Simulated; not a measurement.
# Is the response still linear at 0.35 V/Å? 2H-VSeTe bilayer, 2H (AA')

The dipole of a slab grows in proportion to a weak field along its normal. Does the weak-field slope carry to a strong field?

Set-up. Plane waves with PAW datasets (the program's set soft_2), PBE+U-D3(BJ); atoms held at their relaxed places, 18 Å of vacuum, dipole correction, cell area 10.37 Å², spin-polarised, 18×18 k-points, smearing 0.02585 eV. Without field the slab has no gap over 0.05 eV.

| run | field (V/Å) | dipole (e·Å) |
| --- | --- | --- |
| run 1 | −0.10 | −0.10781 |
| run 2 | 0.00 | −0.03663 |
| run 3 | 0.10 | 0.03463 |
| run 4 | 0.35 | ? |

Q: Estimate the withheld value from the rows shown.

A least-squares line through the 3 rows shown has slope 0.712200 and intercept −0.036603; no row lies more than 0.00003 e·Å off it. A perfect conductor with that slope would be 180.95 × 0.71220 / 10.37 = 12.43 Å thick. At 0.35 it gives 0.712200 × 0.35 + (−0.036603) = 0.21267 e·Å, beyond the rows fitted. Rounding and scatter of the rows alone allow about ±0.00009 e·Å there.

The run itself gives 0.21182 e·Å: a miss of −0.00085 e·Å. That is under 1 % of the induced dipole, so the response is still linear.

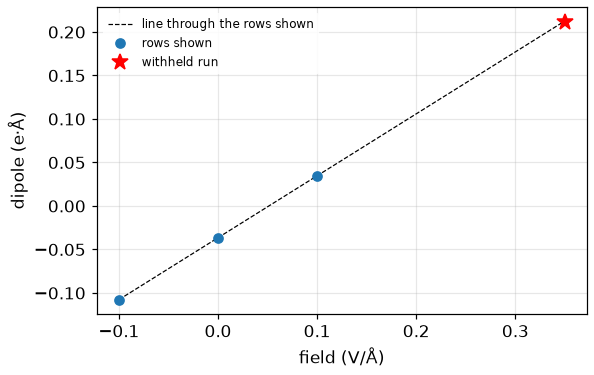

The fit and the withheld run.

Caveats: Ions are held, so this is the electronic response. Of the series that stay linear within 1 %, this collection keeps about one in seven, and it keeps all that bend. With a small gap or none the response hangs on mesh and smearing, which were not varied here. Spin-orbit coupling is left out, which changes the bands of elements this heavy.

Wall times in the study that this comes from, which may hold more runs than are used here (PBE+U-D3(BJ), spin-polarised, VTeSe, 6 atoms, cutoff 420 eV), all on 4 threads of Intel Xeon Platinum 8488C (Sapphire Rapids), shared host:

| run | k-mesh | runs | wall time |
| --- | --- | --- | --- |
| cell relaxation | 12×12×1 | 1 | 13 min |
| SCF, bands and DOS | 18×18×1 | 2 | 88 s to 5 min each |
| SCF and bands | 18×18×1 | 4 | 1.8 to 5 min each |
